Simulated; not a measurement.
# Distances in 53SiO₂–26Al₂O₃–11ZnO–11CaO (mol %) glass

A 53SiO₂–26Al₂O₃–11ZnO–11CaO (mol %) glass at 3.02 g/cm³. 63 atoms were melted at 4000 K with the pair potential of Pedone and co-workers (2006) and cooled to 300 K at 6 K/ps. After that the atoms were relaxed with PBE in the fixed cell. At this density PBE finds a pressure of 3.7 GPa: the cell would rather grow. g(r) compares the number of pairs at each distance with that of a uniform spread of atoms; distances are smeared by 0.09 Å. Other pairs aren't drawn.

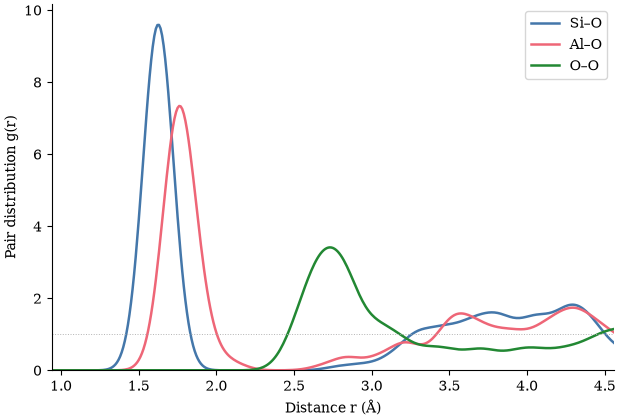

The Si–O bonds average 1.64 Å, with a spread of 0.04 Å, and no Si–O pair lies between 1.71 and 2.78 Å, so neighbours can be counted without a choice of cutoff: every Si atom has four. The Al–O bonds average 1.80 Å, with a spread of 0.09 Å, and no Al–O pair lies between 2.13 and 2.69 Å, so neighbours can be counted without a choice of cutoff: 4.20 for each Al atom on average. The curves end at 4.6 Å, half the width of the periodic box.

Unless a measurement is named, the values are calculated.

Cost of the run (relaxation of atoms, PBE, Ca2Al10Zn2Si10O39, 63 atoms, k-mesh 1×1×1, cutoff 420 eV): 77 s of wall time on 4 threads of Arm Neoverse V1, shared host.
